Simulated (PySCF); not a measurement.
## Run report: SiHCl, single-point calculation

The run: single-point calculation of SiHCl, SMILES [SiH]Cl. Method and program: CAM-B3LYP/6-31+G**, RKS, dispersion D3(BJ) (PySCF 2.14.0).

The geometry comes from this level: PBE0-D4/def2-TZVP.

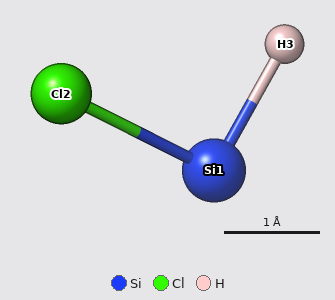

Figure 1. The structure as given in the input (ball-and-stick view, seen at a tilt; atoms are numbered from 1 in the order of the input).

Key numbers:

```csv
quantity,value
outcome,converged
total energy,−750.259271 hartree
dispersion energy,−0.001718 hartree
basis functions,49
HOMO,−8.37 eV
LUMO,−2.02 eV
dipole moment,1.46 D
hardware,"1 thread of Intel Xeon @ 2.70GHz, 189 GiB of memory available, shared host"
wall time,3.3 s
peak memory,0.21 GiB
```

Input file (input.py):
```python
from pyscf import gto, dft

mol = gto.M(
    atom='mol.xyz',
    max_memory=1860,
    basis='6-31+g**',
    verbose=3,
)

mf = dft.RKS(mol, xc='cam-b3lyp')
mf = mf.density_fit(auxbasis='cc-pvtz-jkfit')
mf.disp = 'd3bj'
mf.kernel()

energy = mf.e_tot
print(f'total energy: {energy:.8f} hartree')
```

File mol.xyz:
```
3

Si    -0.548300     0.570970    -0.233910
Cl     1.275420     0.352820     0.736230
H     -0.727130    -0.923790    -0.502320
```

Run as:
```bash
OMP_NUM_THREADS=1 python input.py
```

Log:
```
converged SCF energy = -750.259270969928
total energy: -750.25927097 hartree
```

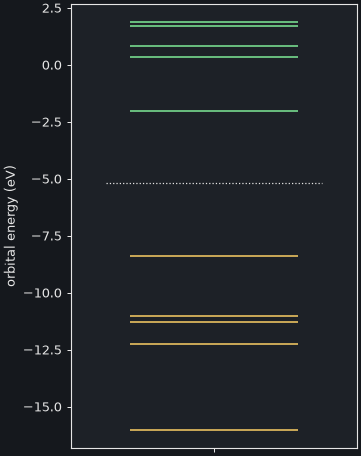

Figure 2. Orbital energies near the frontier; the dotted line parts filled from empty levels, and levels within 0.02 eV of each other stand side by side. Highest filled −8.37 eV, lowest empty −2.02 eV, 6.35 eV apart.
